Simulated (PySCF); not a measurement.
**C₃H₅ClO: density, localisation and related maps**

Input file:

```
{"job": {"kind": "nmr", "xc": "PBE0", "basis": "pcSseg-1"}, "charge": 0, "multiplicity": 1}
C      1.945927    -0.217720     0.267634
C      0.704140     0.194248     0.059684
Cl     0.338902     1.897163     0.040190
O     -0.307809    -0.658451    -0.162213
C     -1.635559    -0.180283    -0.217180
H      2.162187    -1.268897     0.280402
H      2.750616     0.474145     0.413699
H     -2.251305    -1.059243    -0.397387
H     -1.929306     0.289003     0.725748
H     -1.768912     0.534689    -1.033104
```

Launched as:

```sh
OMP_NUM_THREADS=1 python probes_run.py task.json out
```

Geometry: GFN2-xTB.

Theory: PBE0/pcSseg-1, SCF density, gas phase, non-relativistic in PySCF.

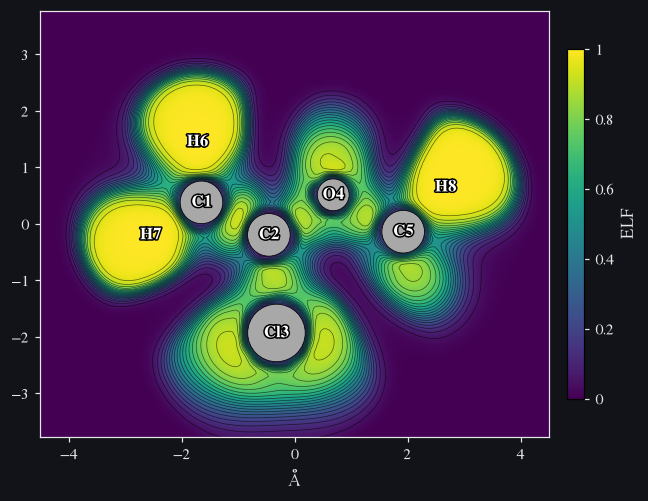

Figure 1. ELF on the plane of atoms Cl3, C2 and O4. Grey discs cover the atomic cores.

Interpret the plot.

The section cuts through C, Cl, O and H sites. C–C (1.32 Å): the ELF peaks at about 0.90 between the atoms (a short, multiple covalent bond). C–O (1.34 Å): the ELF peaks at about 0.90 between the atoms (a polar covalent bond). C–Cl (1.74 Å): the ELF peaks at about 0.90 between the atoms (a shared electron pair). C–H (1.07 Å): the ELF climbs to about 1 towards the hydrogen, as it does in any bond to H: an ordinary covalent bond to hydrogen. C–O (1.41 Å): the ELF peaks at about 0.90 between the atoms, as expected for a polar covalent bond. The ELF also peaks beside Cl3 and O4, away from the bonds: lone-pair regions.

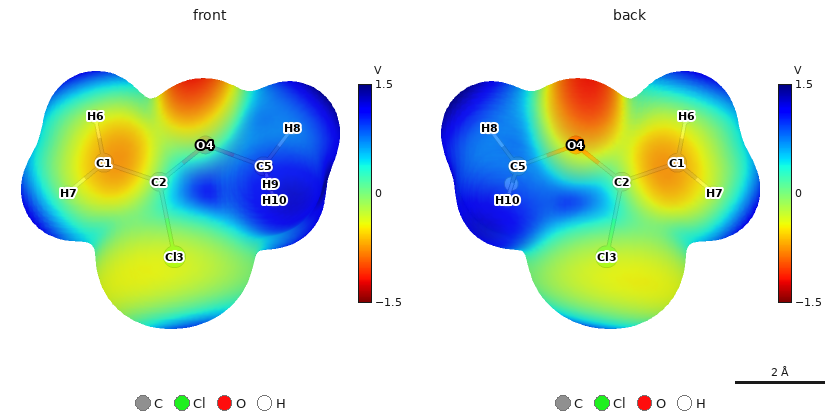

Figure 2. The electrostatic potential painted on the density surface at 0.004 e/bohr³, seen from the front and from behind; red is negative and blue positive.

Which sites attract a positive test charge, and which a negative one?

A positive charge is drawn to the negative regions and a negative charge to the positive ones. The most negative region (about −1.1 V, or −25 kcal/mol for a unit charge) lies over O4, the most positive (about +1.4 V, or +32 kcal/mol for a unit charge) over C5 and H8. Cl3 shows a σ-hole: about +0.9 V, or +21 kcal/mol for a unit charge at the tip opposite its bond, against about 0.0 V on its flanks. O4 is a likely acceptor of a hydrogen bond.

What dipole moment does the calculation give?

Its dipole moment is 1.39 D.

Time and hardware: the PBE0/pcSseg-1 NMR shielding run behind this (10 atoms in its input) took 11 s on one thread of Arm Neoverse V1, with a peak memory of 0.51 GiB. The host was shared, so the time is rough.
